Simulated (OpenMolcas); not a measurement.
# BN2H3O (SMILES NBN=O), step by step

Aim: a series of 13 runs (UHF/ANO-XS-VDZP, CASSCF(2,2)/ANO-XS-VDZP, MC-PDFT[ftrevPBE](1,2)/ANO-XS-VDZP, MC-PDFT[tPBE](2,2)/ANO-XS-VDZP, MC-PDFT[ftPBE](2,2)/ANO-XS-VDZP, CASPT2[IPEA 0.15](2,2)/ANO-XS-VDZP, MC-PDFT[tBLYP](2,2)/ANO-XS-VDZP, RASPT2(2,4)/ANO-XS-VDZP) of BH3N2O. 

Program for the calculation: OpenMolcas 26.06.

1 further run of the same task is left out (set aside as unsound or not needed).

### Step 1. The molecule

BN2H3O: 7 atoms, total charge 0, spin state singlet. SMILES: `NBN=O`. The coordinates come from a GFN2-xTB relaxation. This is one conformer, not always the lowest.

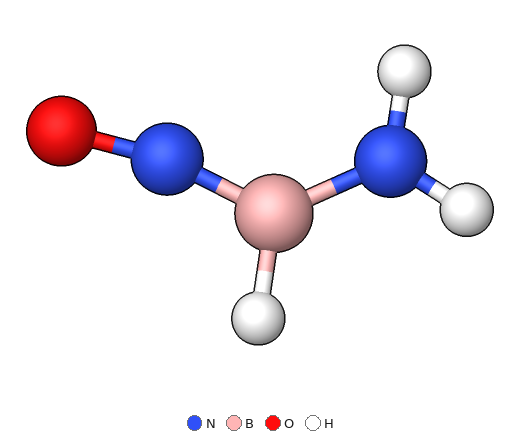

Viewed from a chosen angle; nitrogen blue, boron pink, oxygen red, hydrogen white.

### Step 2. A single-point energy at UHF/ANO-XS-VDZP (DKH2, RICD fitting, scramble 0.25) (run 1)

input.xyz

```xyz
7

N     -0.784880     0.812420    -0.165400
B      0.263760    -0.125890    -0.272270
N      0.680290    -1.001610     0.632390
O      1.269260    -1.825240     1.286200
H     -1.026970     1.440160    -0.906780
H     -1.286590     0.975180     0.686960
H      0.885130    -0.275010    -1.261110
```

step1.inp

```
&GATEWAY
 COORD = input.xyz
 BASIS = ANO-XS-VDZP
 GROUP = NoSym
 RICD

&SEWARD
 RELATIVISTIC = R02E00

&SCF
 UHF
 SCRAMBLE = 0.25
 PRORBITALS = 1 2
```

Command:

```bash
$ export MOLCAS_MEM=1860
$ pymolcas step1.inp > step1.log
```

What it wrote (excerpt; [...] marks lines left out):

```text
--- Start Module: gateway ---
[...]
--- Stop Module: gateway /rc=_RC_ALL_IS_WELL_ ---
--- Start Module: seward ---
[...]
      Basis functions           71
--- Stop Module: seward /rc=_RC_ALL_IS_WELL_ ---
--- Start Module: scf ---
[...]
       Convergence after  41 Iterations
[...]
::    Total SCF energy                               -210.2481040752
[...]
      Total spin, S                                     0.5491410171
[...]
      Total electronic charge=   30.000000
      Total            charge=   -0.000000
[...]
      Dipole Moment (debye):
      Origin of the operator (angstrom)=    0.3498   -0.5354    0.3898
                   X= -1.7811E+00               Y=  2.2976E+00               Z= -6.7331E-01           Total=  2.9841E+00
      Quadrupole Moment (debye*angstrom):
[...]
--- Stop Module: scf /rc=_RC_ALL_IS_WELL_ ---
[...]
```

Wall time 6.6 s (1 thread of Arm Neoverse V1, shared host); peak memory 0.08 GiB.

### Step 3. The vertical excitations at CASSCF(2,2)/ANO-XS-VDZP (DKH2, RICD fitting, 3 states averaged) (run 2)

input.xyz is that of step 2.

step2.inp

```
&GATEWAY
 Coord
 input.xyz
 Basis
 ANO-XS-VDZP
 Group
 NoSym
 RICD

&SEWARD
 Relativistic
 R02E00

&RASSCF
 FileOrb
 $CurrDir/step1.UnaOrb
 Spin
 1
 Nactel
 2 0 0
 Inactive
 14
 Ras2
 2
 CIRoot
 3 3 1
 OrbListing
 Few
```

Command:

```bash
$ export MOLCAS_MEM=1860
$ pymolcas step2.inp > step2.log
```

What it wrote (excerpt; [...] marks lines left out):

```text
--- Start Module: gateway ---
[...]
--- Stop Module: gateway /rc=_RC_ALL_IS_WELL_ ---
--- Start Module: seward ---
[...]
      Basis functions           71
--- Stop Module: seward /rc=_RC_ALL_IS_WELL_ ---
--- Start Module: rasscf ---
[...]
      Number of active orbitals                  2
[...]
      Spin quantum number                      0.0
[...]
      Active orbitals                            2
[...]
      Number of CSFs                             3
[...]
      Number of root(s) required                 3
[...]
      Convergence after 11 iterations
[...]
      printout of CI-coefficients larger than  0.05 for root  1
      energy=    -210.231229
      conf/sym  11     Coeff  Weight
             1  20   0.97178 0.94436
             2  ud   0.07301 0.00533
             3  02  -0.22430 0.05031
[...]
      Natural orbitals and occupation numbers for root  1
      sym 1:   1.897372   0.102628
      Natural orbitals and occupation numbers for root  2
      sym 1:   1.010589   0.989411
      Natural orbitals and occupation numbers for root  3
      sym 1:   0.102600   1.897400
      ************************************************************************************************************************
      *                                                    Final results                                                     *
[...]
::    RASSCF root number  1 Total energy:   -210.23122899
::    RASSCF root number  2 Total energy:   -210.21258128
::    RASSCF root number  3 Total energy:   -210.15140458
[...]
      Total electronic charge=   30.000000
      Total            charge=   -0.000000
[...]
      Dipole Moment (debye):
      Origin of the operator (angstrom)=    0.3498   -0.5354    0.3898
                   X= -2.0111E+00               Y=  2.4987E+00               Z= -7.3682E-01           Total=  3.2911E+00
      Quadrupole Moment (debye*angstrom):
[...]
--- Stop Module: rasscf /rc=_RC_ALL_IS_WELL_ ---
[...]
```

It took 4.5 s on 1 thread of Arm Neoverse V1, shared host; peak memory 0.083 GiB.

The roots found:

| excited state | energy (eV) |
| --- | --- |
| 1 | 0.507 |
| 2 | 2.172 |

Runs 3 to 4 aren't shown in full; the table further down has their settings and results.

### Step 4. The doublet cation: the excited states at MC-PDFT[ftrevPBE](1,2)/ANO-XS-VDZP (DKH2, RICD fitting, hybrid share 0.25, 2 states averaged) (run 5)

step5.input

```
>>> EXPORT MOLCAS_PRINT=2

&GATEWAY
 Coord
 7
 angstrom
 N       -0.784880       0.812420      -0.165400
 B        0.263760      -0.125890      -0.272270
 N        0.680290      -1.001610       0.632390
 O        1.269260      -1.825240       1.286200
 H       -1.026970       1.440160      -0.906780
 H       -1.286590       0.975180       0.686960
 H        0.885130      -0.275010      -1.261110
 Basis=ANO-XS-VDZP
 Group=NoSym
 RICD

&SEWARD
 Relativistic=R02E00

&RASSCF
 FileOrb=$CurrDir/step2.RasOrb
 Spin=2
 Nactel=1 0 0
 Inactive=14
 Ras2=2
 CIRoot=2 2 1
 OrbListing=Few

&MCPDFT
 KSDFT=FT:revPBE
 Lambda=0.25
```

Command:

```bash
$ export MOLCAS_MEM=1860
$ pymolcas step5.input > step5.log
```

What it wrote (excerpt; [...] marks lines left out):

```text
--- Start Module: gateway ---
[...]
--- Stop Module: gateway /rc=_RC_ALL_IS_WELL_ ---
[...]
      Basis functions           71
[...]
--- Start Module: rasscf ---
[...]
      Number of active orbitals                  2
[...]
      Spin quantum number                      0.5
[...]
      Active orbitals                            2
[...]
      Number of CSFs                             2
[...]
      Number of root(s) required                 2
[...]
      Convergence after 13 iterations
[...]
      printout of CI-coefficients larger than  0.05 for root  1
      energy=    -209.928121
      conf/sym  11     Coeff  Weight
             1  u0   0.99854 0.99708
             2  0u   0.05405 0.00292
[...]
      Natural orbitals and occupation numbers for root  1
      sym 1:   1.000000   0.000000
      Natural orbitals and occupation numbers for root  2
      sym 1:   0.000000   1.000000
      ************************************************************************************************************************
      *                                                    Final results                                                     *
[...]
::    RASSCF root number  1 Total energy:   -209.92812090
::    RASSCF root number  2 Total energy:   -209.90196807
[...]
      Total electronic charge=   29.000000
      Total            charge=    1.000000
[...]
      Dipole Moment (debye):
      Origin of the operator (angstrom)=    0.3498   -0.5354    0.3898
                   X= -1.2103E+00               Y=  1.4647E+00               Z= -2.6683E-01           Total=  1.9187E+00
      Center of Charge (angstrom)
[...]
--- Stop Module: rasscf /rc=_RC_ALL_IS_WELL_ ---
[...]
--- Start Module: mcpdft ---
[...]
 ###    WARNING: Deprecation warning: KSDF should be replaced                ###
 ###    with FUNC keyword                                                    ###
 ###############################################################################
[...]
::    MCPDFT root number  1 Total energy:   -210.83021441
::    MCPDFT root number  2 Total energy:   -210.80561006
--- Stop Module: mcpdft /rc=_RC_ALL_IS_WELL_ ---
[...]
```

It took 5.7 s on 1 thread of Arm Neoverse V1, shared host; peak memory 0.083 GiB.

Runs 6 to 12 aren't shown in full; the table further down has their settings and results.

(Part 1 of 2 ends here.)
